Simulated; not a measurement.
# ZrC: vibrational heat capacity

ZrC, cubic, space group F4̄3m (No. 216); a = 5.090 Å. The phonons behind the curve were computed with PBE by density-functional perturbation theory on 4 × 4 × 4 wavevectors (a plane-wave cutoff of 420 eV and 12 × 12 × 12 k-points), at the computed lattice constants.

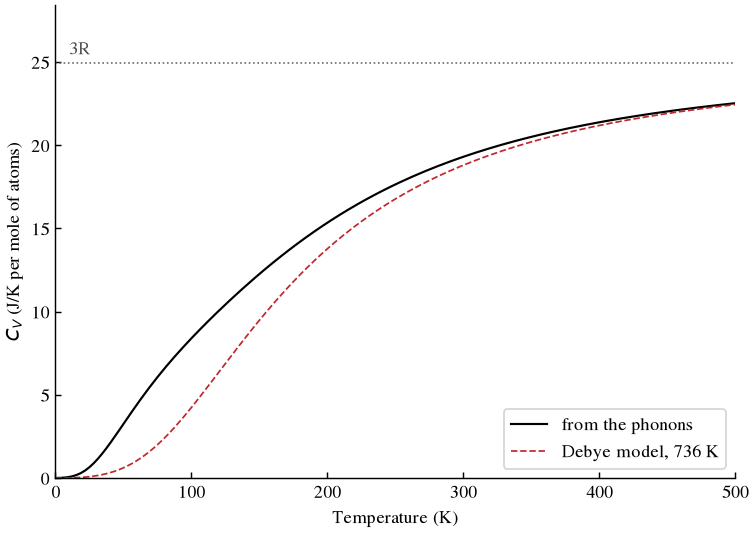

At 300 K the heat capacity is 19.3 J/K per mole of atoms, 77 % of the classical 3R = 24.9. It passes half of the classical value at 153 K. The highest phonon frequency is 650 cm⁻¹, which corresponds to 935 K: far below that temperature the stiffest modes are hardly excited. The dashed line is a Debye model with 736 K, taken from the second moment of the spectrum. It departs most near 88 K, where it is 4.2 J/K lower than the sum over the computed modes. All of this is harmonic, at constant volume.

The structure was drawn up for calculations; no measured crystal of this kind stands behind it.

The run (DFPT phonons, PBE, ZrC, 2 atoms, k-mesh 12×12×12, cutoff 420 eV, q-mesh 4×4×4) took 2.4 min on 4 threads of Arm Neoverse V1, shared host.
